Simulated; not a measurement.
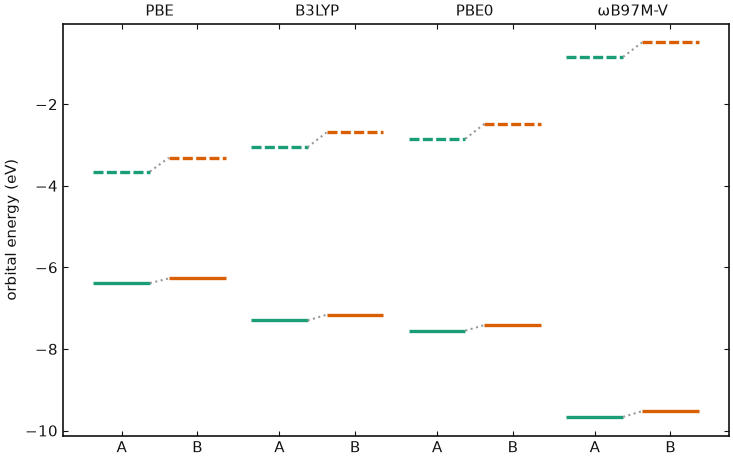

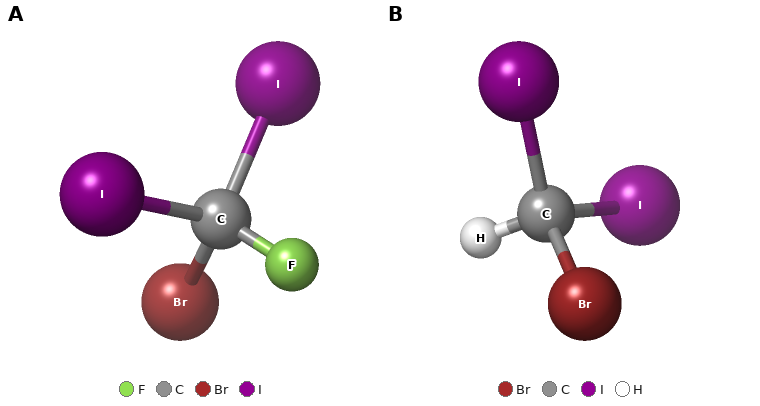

One change: A, CBrFI₂ (SMILES FC(Br)(I)I), becomes B, CHBrI₂ (SMILES BrC(I)I). F on C is replaced by H. HOMO (solid) and LUMO (dashed) computed in def2-TZVPP at PBE0-D4/def2-TZVP geometries, both minima by their frequencies, gas phase.

What does the change do to HOMO and LUMO?

Answer. PBE: the HOMO rises by 0.12 eV, the LUMO rises by 0.34 eV, and the separation goes from 2.73 to 2.96 eV. B3LYP: the HOMO rises by 0.14 eV, the LUMO rises by 0.36 eV, and the separation goes from 4.25 to 4.47 eV. PBE0: the HOMO rises by 0.14 eV, the LUMO rises by 0.36 eV, and the separation goes from 4.70 to 4.93 eV. ωB97M-V: the HOMO rises by 0.14 eV, the LUMO rises by 0.35 eV, and the separation goes from 8.82 to 9.04 eV.

Do the functionals agree on the effect?

Answer. They agree on the direction for both levels; the HOMO shift lies between 0.12 and 0.14 eV and the LUMO shift between 0.34 and 0.36 eV, while the separations themselves differ by up to 6.1 eV between functionals.

Note: core potentials past krypton; spin-orbit coupling is left out, and with I it can shift these values.
